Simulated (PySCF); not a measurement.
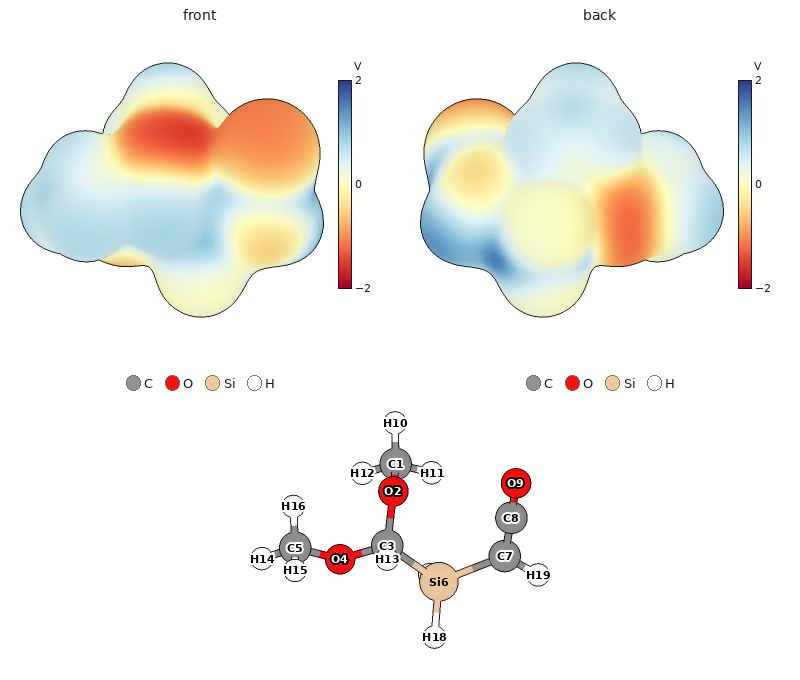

*C$_{5}$H$_{10}$O$_{3}$Si. The molecular electrostatic potential painted on the density surface at 0.002 e/bohr³, seen from the front and from behind; red is negative and blue positive. The bare structure is drawn below in the same view.*

Geometry: GFN2-xTB.

Method: PBE0/pcSseg-1, SCF density, gas phase, non-relativistic in PySCF 2.14.0.

The calculation's input:

```
{"job": {"kind": "nmr", "xc": "PBE0", "basis": "pcSseg-1"}, "charge": 0, "multiplicity": 1}
C      0.778231    -1.256658     1.114993
O      0.073001    -0.038158     1.164135
C      0.004962     0.652073    -0.060555
O      1.268572     1.043373    -0.535907
C      1.908912     2.027407     0.249521
Si    -0.770263    -0.288880    -1.543371
C     -2.309589    -1.181775    -0.937904
C     -2.679651    -1.203816     0.299925
O     -2.983656    -1.205161     1.419273
H      0.866306    -1.596263     2.145171
H      0.234337    -2.005962     0.527827
H      1.774275    -1.119454     0.683402
H     -0.591163     1.543681     0.192247
H      2.885231     2.197988    -0.200070
H      1.329928     2.958322     0.245887
H      2.028618     1.688987     1.282872
H      0.196514    -1.235242    -2.109290
H     -1.120153     0.716416    -2.552925
H     -2.904215    -1.687629    -1.674813
```

Launched as:

```sh
OMP_NUM_THREADS=1 python probes_run.py task.json out
```

Where is the surface potential most negative and most positive?

The most negative region (about −1.5 V) lies over O2, the most positive (about +1.4 V) over Si6 and H19. O2 is a likely acceptor of a hydrogen bond.

What dipole moment does the calculation give?

Its dipole moment is 1.38 D.

Cost: the PBE0/pcSseg-1 NMR shielding run behind this (19 atoms in its input) needed 85 s of wall time on one thread of Arm Neoverse N1, with a peak memory of 0.95 GiB. The host was shared with other jobs, which can slow a run.
